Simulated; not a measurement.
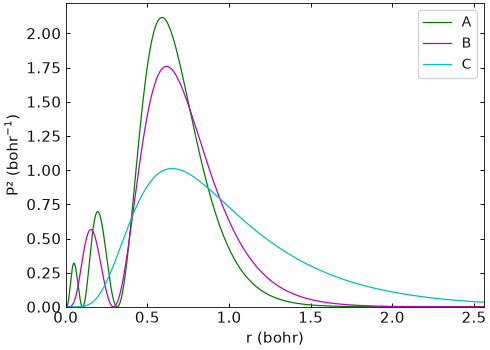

System: Nd³⁺ (Z = 60, 57 electrons), configuration [Kr] 4d10 4f3.25 5s1.75 5p6. Method: scalar-relativistic Kohn-Sham, XLYP, spin-unpolarised, spherical densities, finite nucleus; computed with the in-house radial solver.

The plot shows the radial probability densities P² of 4d, 4p and 4f.

Which curve belongs to which orbital?

Answer. A is 4p; B is 4d; C is 4f. 4p: outer maximum at 0.589 bohr, ⟨r⟩ = 0.642 bohr, 2 nodes, eigenvalue −255.5 eV; 4d: outer maximum at 0.617 bohr, ⟨r⟩ = 0.704 bohr, 1 node, eigenvalue −146.0 eV; 4f: outer maximum at 0.653 bohr, ⟨r⟩ = 0.985 bohr, 0 nodes, eigenvalue −29.9 eV.

The run behind this took 0.2 s of wall time on one thread (processor not recorded).
